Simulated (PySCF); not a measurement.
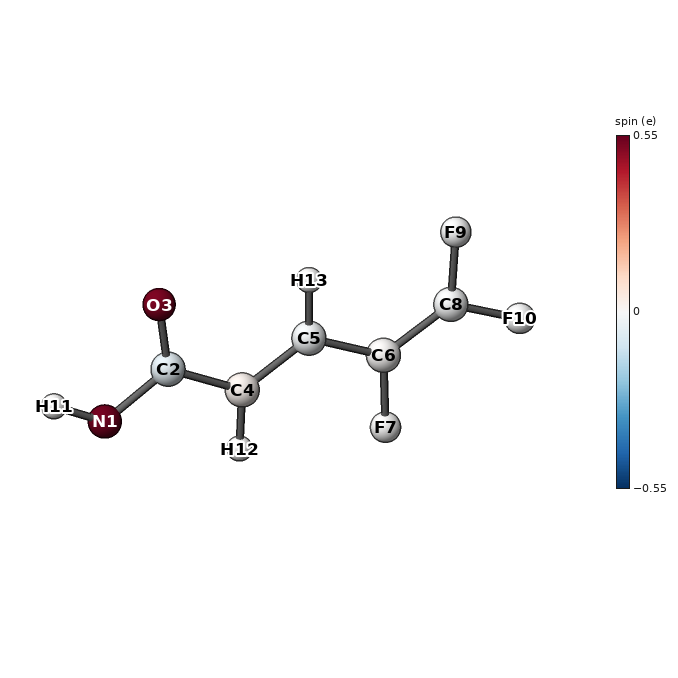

Atoms are coloured by their Mulliken spin populations. State: neutral, doublet. Computed geometry: GFN2-xTB optimisation. No frequency run is at hand to confirm it as a minimum. Properties computed with UKS B3LYP, pcH-1 on C F H N O, non-relativistic (PySCF 2.14.0).

Give the Mulliken spin populations atom by atom.

| atom | value (e) |
| --- | --- |
| N1 | 0.53 |
| C2 | −0.05 |
| O3 | 0.52 |
| C4 | 0.02 |
| C5 | −0.02 |
| C6 | 0.00 |
| F7 | 0.00 |
| C8 | −0.01 |
| F9 | 0.00 |
| F10 | 0.00 |
| H11 | 0.00 |
| H12 | 0.00 |
| H13 | 0.00 |

Mulliken values depend strongly on the basis set.

The PySCF run behind this (13 atoms in its input) needed 97 s of wall time on one thread of Arm Neoverse V1, with a peak memory of 1 GiB. The host was shared, so the time is rough.
